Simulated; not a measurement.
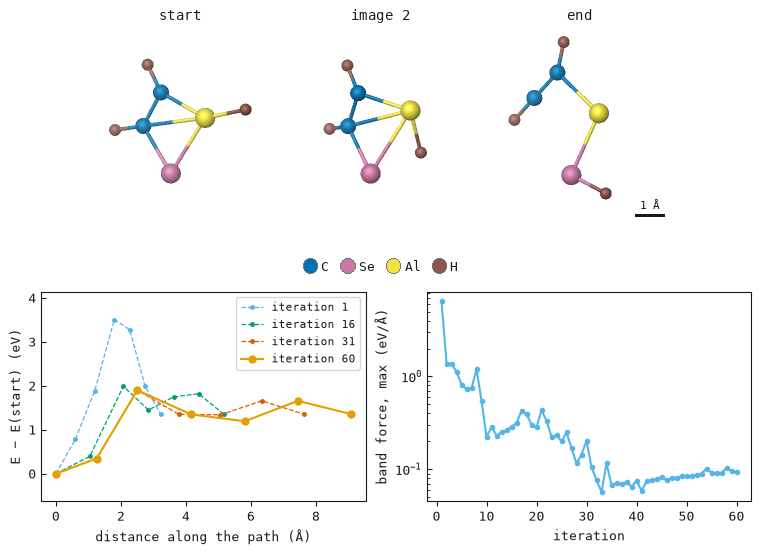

A search for the minimum-energy path of C₂H₃AlSe by the nudged elastic band. Images are numbered from 0 (start) to 6 (end). The plot follows the band through its iterations. A ball-and-stick model, seen at a tilt.

Theory: RKS PBE-D4/def2-SVP. Set-up: 5 movable images; climbing image; force threshold 0.05 eV/Å; iteration limit 60; starting path through a guess of the saddle point.

**Did the band converge, and can the barrier be trusted?**

The result isn't final. The band hadn't converged when the run stopped after 60 iterations. The largest component of the band force went from 6.5 to 0.092 eV/Å. The barrier read from it is provisional, though the highest image hardly moved in the last two iterations. The first iteration put the highest image at 3.51 eV. Relative to the start the highest point is image 2 at +1.90 eV and the end lies at +1.36 eV, but the profile dips to +1.19 eV at image 4 on the way, so there may be more than one step; on an unconverged band the side maxima are provisional.

The PBE-D4/def2-SVP path search behind this (7 atoms in its input) lasted 6.1 min of wall time on 2 threads of Arm Neoverse V2, with a peak memory of 0.13 GiB. The command was `dft run input.yaml --threads 2 --pin off --max-ram 3072MiB --backend cpu --events-out ev --progress --plain --runs-dir out`. The host was shared, and the program was a development build.
